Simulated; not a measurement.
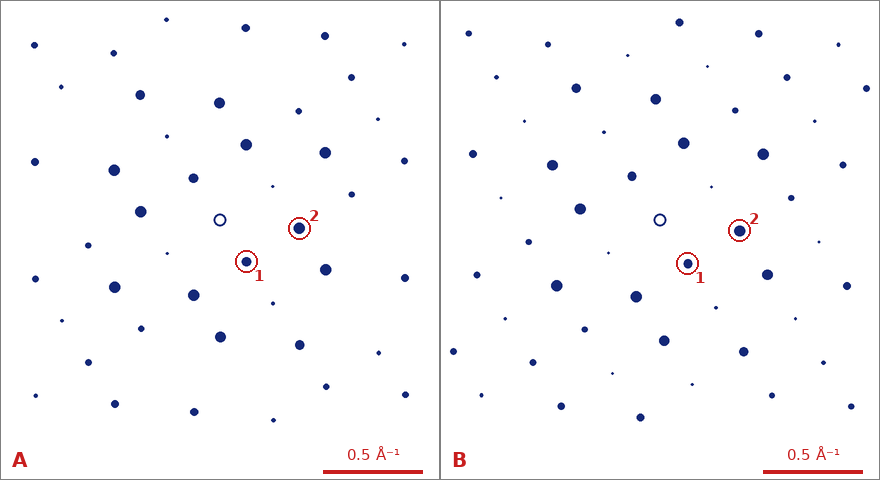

Kinematic electron diffraction patterns (200 kV, B = 0.5 Å², same scale) along [101] of the run's own cell, for the start and the end of one relaxation of CsRe with DFT PBE, scalar-relativistic, plane waves, PAW. k mesh 12×14×4. The start is a generated model structure, and the relaxation ends in the nearest stationary point of its symmetry, not necessarily the ground state. Spot 1 is -1 0 1 and spot 2 is -1 -1 1 in both.

Start structure:

```
Cs Re
1.0
     4.27199    0.00000    0.00000
     0.00000    3.14468    0.00000
     0.00000    0.00000   10.91234
Cs Re
2 2
Direct
  0.75000 0.00000 0.73156
  0.25000 0.00000 0.26844
  0.75000 0.50000 0.04966
  0.25000 0.50000 0.95034
```

Which pattern belongs to the start structure, and which to the relaxed one?

Answer. A is the start: its cell gives d(1) = 3.978 Å, d(2) = 2.467 Å and an angle of 51.7°. B is the relaxed structure, with d(1) = 3.776 Å (-5.1 %), d(2) = 2.445 Å (-0.9 %) and 49.6°.

Summarise the relaxation behind the change.

Answer. The volume changed by +1.3 % to 37.11 Å³ an atom; with the mean shift removed, the atoms moved by up to 0.06 Å relative to the cell; the space group stayed Pmma (No. 51); the free energy fell by 15 meV an atom. Relaxed cell: a = 3.994 Å, b = 3.209 Å, c = 11.580 Å, α = 90.00°, β = 90.00°, γ = 90.00°.

The PBE cell relaxation behind this (4 atoms in its input) took 3.8 min of wall time on one thread of Intel Xeon 6975P-C (Granite Rapids), with a peak memory of 0.85 GiB. The command was `dft run input.yaml --threads 1 --pin off --max-ram 2560MiB --backend cpu --events-out ev --progress --plain --runs-dir out`. The host was shared with other jobs. The program was a development build.
